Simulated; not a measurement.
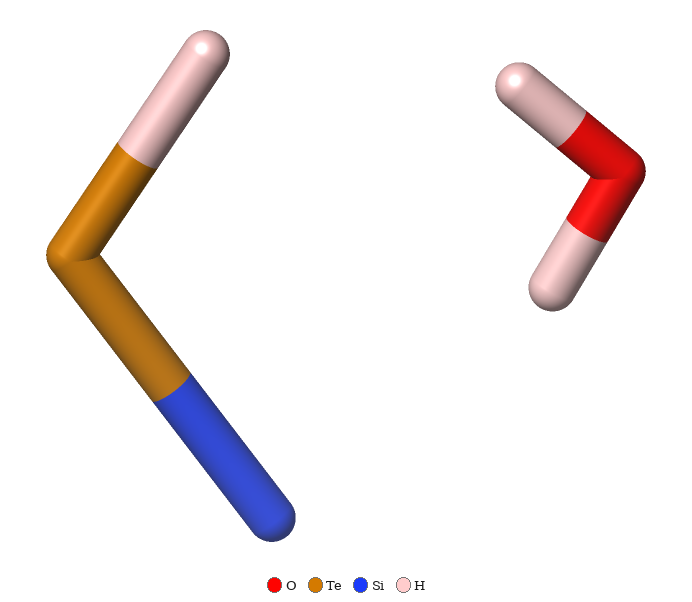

State: charge −1, singlet. The geometry was computed by an optimisation with PBE0-D4/def2-TZVPD. No frequency run is at hand to confirm it as a minimum. Method: RHF-CCSD(T), frozen core/def2-TZVPPD, core potentials on Te.

Give the T1 diagnostic at this level.

0.019.

Run time: the CCSD(T)/def2-TZVPPD run behind this (6 atoms in its input) took 1.8 min (wall time) on 2 threads of Arm Neoverse V2. The host was shared with other jobs. The program was a development build.
